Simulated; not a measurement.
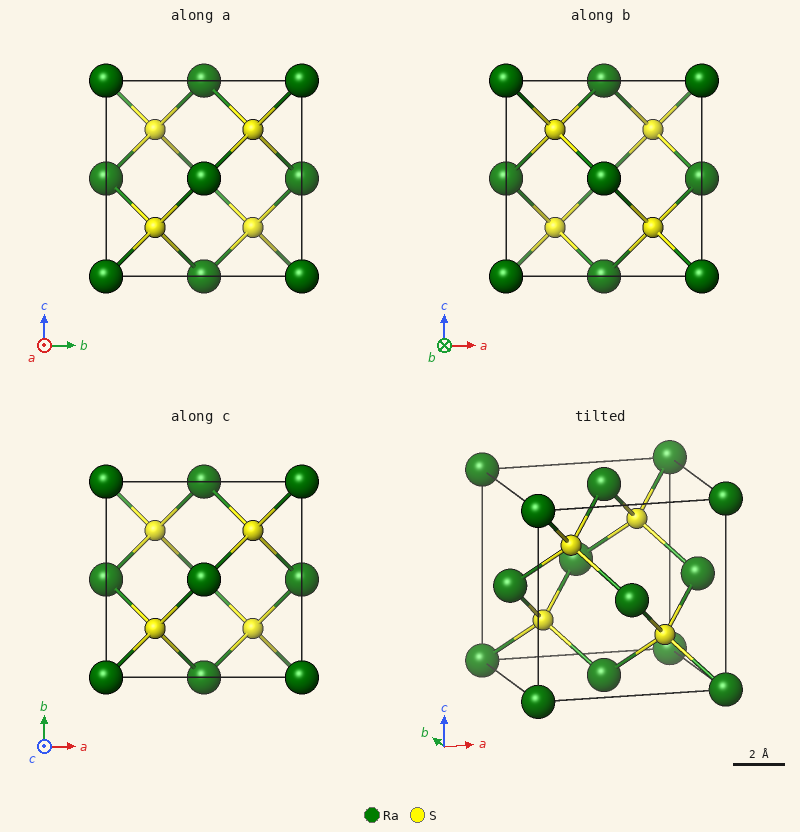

We look at a ball-and-stick model of the crystal along the a axis, along the b axis, along the c axis and slightly off an axis. Lines trace the edges of the conventional unit cell.

Lattice parameters: a = 7.7310 Å, b = 7.7310 Å, c = 7.7310 Å, α = 90.000°, β = 90.000°, γ = 90.000°.

Question: Write the structure as a CIF with its space group and independent sites.

Answer:
```cif
data_structure
_symmetry_space_group_name_H-M 'F -4 3 m'
_symmetry_Int_Tables_number 216
_cell_length_a 7.7310
_cell_length_b 7.7310
_cell_length_c 7.7310
_cell_angle_alpha 90.000
_cell_angle_beta 90.000
_cell_angle_gamma 90.000
_cell_volume 462.08
loop_
_atom_site_label
_atom_site_type_symbol
_atom_site_symmetry_multiplicity
_atom_site_Wyckoff_symbol
_atom_site_fract_x
_atom_site_fract_y
_atom_site_fract_z
_atom_site_occupancy
Ra1 Ra 4 a 0.0000 0.0000 0.0000 1
S1 S 4 d 0.2500 0.2500 0.7500 1
```

Source of the structure: a structure type filled with these elements by a generator (whether the compound takes this form wasn't checked). Earlier steps of the study may have refined or changed the cell and positions. It went into a calculation with the program.

The PBE single point behind this (2 atoms in its input) needed 3.9 s on 2 threads (processor not recorded). Launch command: `dft run input.yaml --threads 2 --pin off --max-ram 3072MiB --backend cpu --events-out ev --progress --plain --runs-dir out`. The program was a development build.
